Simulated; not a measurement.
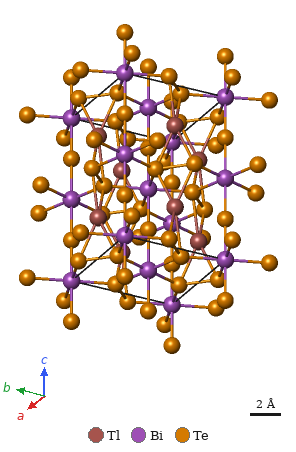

This is the input geometry for a relaxation of solid TlBiTe$_{3}$ (built on the SrTiO3-140 type type). Style: ball-and-stick. Shown: the conventional cell (2 times the calculation's cell), from a free direction. Lengths and directions refer to the drawn axes.

All numbers below come from DFT, r2SCAN+rVV10, plane waves, PAW.

Input file:
```yaml
crystal:
  lattice:
    - [-3.8886794788, 3.8886794788, 6.2247686299]
    - [3.8886794788, -3.8886794788, 6.2247686299]
    - [3.8886794788, 3.8886794788, -6.2247686299]
  atoms:
    - { symbol: Tl, position: [0.75, 0.25, 0.5] }
    - { symbol: Tl, position: [0.25, 0.75, 0.5] }
    - { symbol: Bi, position: [0.0, 0.0, 0.0] }
    - { symbol: Bi, position: [0.5, 0.5, 0.0] }
    - { symbol: Te, position: [0.872597918, 0.372597918, 0.245195836] }
    - { symbol: Te, position: [0.372597918, 0.127402082, 0.5] }
    - { symbol: Te, position: [0.627402082, 0.872597918, 0.5] }
    - { symbol: Te, position: [0.127402082, 0.627402082, 0.754804164] }
    - { symbol: Te, position: [0.75, 0.75, 0.0] }
    - { symbol: Te, position: [0.25, 0.25, 0.0] }
kpoints:
  mp_grid: { grid: [4, 4, 4] }
hamiltonian:
  xc: r2scan
  dispersion: rvv10
scf:
  occupations: { method: fermi_dirac, width: 0.03 }
relax:
  f_tol: 0.01
  cell: {}
  max_steps: 120
```

Run as
```bash
dft run input.yaml --threads 4 --pin off --max-ram 4608MiB --backend cpu --events-out ev --progress --plain --runs-dir out
```

Q: Predict the outcome.

A: The largest moves relative to the cell, 0.012 Å, are those of Te5, Te6, Te7 and Te8. Te8 goes along [−1 −1 0]. Tl and Bi stay in place. Cell: a = b 7.777 → 7.817 Å (+0.5 %), c 12.450 → 12.570 Å (+1.0 %). Volume +2.0 %. Among the contacts that change: Bi3–Te10 3.112 → 3.142 Å, Tl1–Te5 3.413 → 3.439 Å, Bi3–Te5 3.063 → 3.083 Å, Te5–Te8 2.803 → 2.793 Å. The space group stays I4/mcm (No. 140). Over 2 accepted moves (3 points after the start) the energy falls by 1.9 meV per atom. Largest force component: 0.056 eV/Å at the start, 0.0024 eV/Å at the end. The pressure goes from 0.64 to −0.01 GPa. At 1 point the geometry stayed and the basis and grid were re-selected for the new cell (energy shift of 0.1 meV per atom at most each time).

Step by step:

| step | E − E(0), meV/atom | largest force component, eV/Å | pressure, GPa | volume, Å³/atom | note |
| --- | --- | --- | --- | --- | --- |
| 0 | 0.00 | 0.0558 | 0.64 | 37.652 |  |
| 1 | -1.64 | 0.0425 | -0.11 | 38.555 |  |
| 2 | -1.79 | 0.0024 | -0.01 | 38.402 |  |
| 3 | -1.87 | 0.0024 | -0.01 | 38.402 | same geometry, new basis |

Final geometry:

```
CELL_PARAMETERS angstrom
-3.90838 3.90838 6.28488
3.90838 -3.90838 6.28488
3.90838 3.90838 -6.28488
ATOMIC_POSITIONS crystal
Tl 0.75000 0.25000 0.50000
Tl 0.25000 0.75000 0.50000
Bi 0.00000 0.00000 0.00000
Bi 0.50000 0.50000 0.00000
Te 0.87366 0.37366 0.24731
Te 0.37366 0.12634 0.50000
Te 0.62634 0.87366 0.50000
Te 0.12634 0.62634 0.75269
Te 0.75000 0.75000 0.00000
Te 0.25000 0.25000 0.00000
```

The end point in the same view:

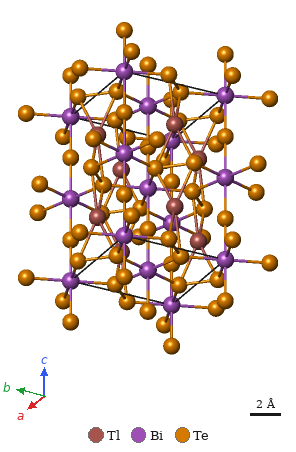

The r2SCAN+rVV10 relaxation behind this (10 atoms in its input) took 56 s on 4 threads of Intel Xeon 6975P-C (Granite Rapids), with a peak memory of 3 GiB. The host was shared with other jobs. The program was a development build.
